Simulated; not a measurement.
Below: the phonon branches of MgI2 monolayer (1T).

Method: DFT PBE, scalar-relativistic, plane waves, PAW. Run with cutoff 420 eV, 6×6×1 k-mesh, 3×3×1 q-mesh, fixed occupations. Values taken over the cell's volume include its vacuum. The program's warnings: phonon interpolation lacks quadrupole term, symmetry narrowed by fft grid and vibrations at or below zero. In a sheet or slab the interpolated bending branch near Γ is rough, since the rotational sum rule isn't imposed. Spin-orbit coupling is left out, which can matter for the heavy elements here. The starting cell was built on a prototype and not taken from a measurement.

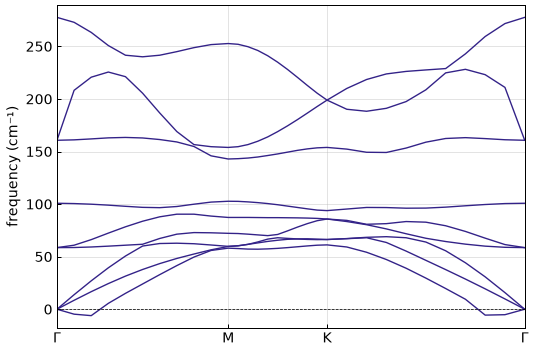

Phonon branches along the path.

Question: Read off the main features.

With 3 atoms in the cell there are 9 branches, three of them acoustic and zero at Γ. The masses differ by a factor of 5.2 (I against Mg): the 3 top branches, three for each Mg, split off, and on this path no mode lies between 103 and 143 cm⁻¹. On this path the spectrum ends at 278 cm⁻¹ (at Γ). The lowest value on the path is -6.1 cm⁻¹ between Γ and M (imaginary, drawn negative).

Interpolated from a 3×3×1 q mesh, with the LO-TO term (at Γ the limit along the path; where Γ stands inside the path, tables give the limit on arrival). The phonon branches at the labelled points (cm⁻¹):

```csv
point,branch 1,branch 2,branch 3,branch 4,branch 5,branch 6,branch 7,branch 8,branch 9
Γ,0,0,0,59,59,101,161,161,278
M,58,60,60,72,87,103,143,154,253
K,61,66,66,86,86,94,154,199,199
Γ,0,0,0,59,59,101,161,161,278
```

Measured cost: 58 s on 8 threads of Intel Xeon 6975P-C (Granite Rapids), shared host (DFPT phonons, PBE, MgI2, 3 atoms, k-mesh 6×6×1, cutoff 420 eV, q-mesh 3×3×1).

[Logs are printed without paths, hosts, clocks, repeated set-up lines and the standing remarks that a program may print on its own settings, such as how far it seeks lower states.]

[Hosts, paths, dates, database ids (printed as entryN), source tags and the programs' standing remarks are cut or masked in the printed files.]
